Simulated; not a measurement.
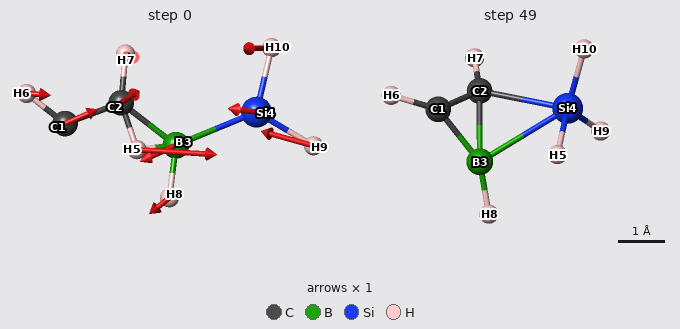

The structure of C2H6BSi (charge +1) before (left) and after (right) a relaxation, at one scale. The red arrows give the displacements, at their true length.

Style: ball-and-stick. Shown from a free direction.

The run was meant to prepare an end point of a later path (hydrogen shift) calculation, from a guessed geometry; whether the relaxed structure still is that end point isn't judged here.

These are results of RKS BLYP-D4/def2-SVP, not measurements.

The input:
```yaml
crystal:
  periodic: [false, false, false]
  atoms:
    - { symbol: C, position_ang: [-1.35488, 1.49429, -0.56756] }
    - { symbol: C, position_ang: [-0.56349, 0.68219, 0.16515] }
    - { symbol: B, position_ang: [0.28331, -0.42335, -0.46406] }
    - { symbol: Si, position_ang: [1.43371, -1.56278, 0.66094] }
    - { symbol: H, position_ang: [-0.3358, 0.15552, -0.76161] }
    - { symbol: H, position_ang: [-1.94961, 2.27583, -0.11914] }
    - { symbol: H, position_ang: [-0.55694, 0.8605, 1.23602] }
    - { symbol: H, position_ang: [0.24138, -0.58703, -1.62479] }
    - { symbol: H, position_ang: [2.31476, -2.65367, 0.23149] }
    - { symbol: H, position_ang: [1.57921, -1.48169, 2.1215] }
total_charge: 1
basis:
  gaussian: { orbitals: def2-SVP }
hamiltonian:
  xc: blyp
  dispersion: d4
relax:
  f_tol: 0.02
  max_steps: 50
```

Launched with:
```bash
dft run input.yaml --threads 2 --pin off --max-ram 3072MiB --backend cpu --events-out ev --progress --plain --runs-dir out
```

Question: Describe what moved and what it gained.

Answer: The relaxation stopped without meeting its thresholds, so the last structure isn't shown to be converged. It used up its limit of 50 steps. The atom that moves furthest after the best rigid fit is H5 (1.92 Å). By element the largest moves are H 1.92 Å, B 0.91 Å, C 0.79 Å, Si 0.74 Å. Some distances before and after: C2–H5 1.090 → 2.652 Å, Si4–H5 2.847 → 1.526 Å, C2–Si4 3.045 → 2.002 Å, C1–B3 2.524 → 1.483 Å. New bonds form: C1–B3 (2.52 → 1.48 Å), Si4–H5 (2.85 → 1.53 Å). Bonds break: B3–H5 (0.90 → 1.87 Å), C2–H5 (1.09 → 2.65 Å). Bond angles that change, for instance: C1–C2–B3 122.4° → 56.2°, C2–B3–Si4 120.4° → 58.0°, B3–C2–H7 121.4° → 155.5°. The energy falls by 7.827 eV in 48 accepted moves (49 points after the start). The largest force component goes from 13 to 0.15 eV/Å. The line search rejected the trial step at point 48 of the run, counted from 0.

Cost: the BLYP-D4/def2-SVP relaxation behind this (10 atoms in its input) lasted 67 s of wall time on 2 threads of Arm Neoverse V2, with a peak memory of 0.16 GiB. The host was shared with other jobs. The program was a development build.
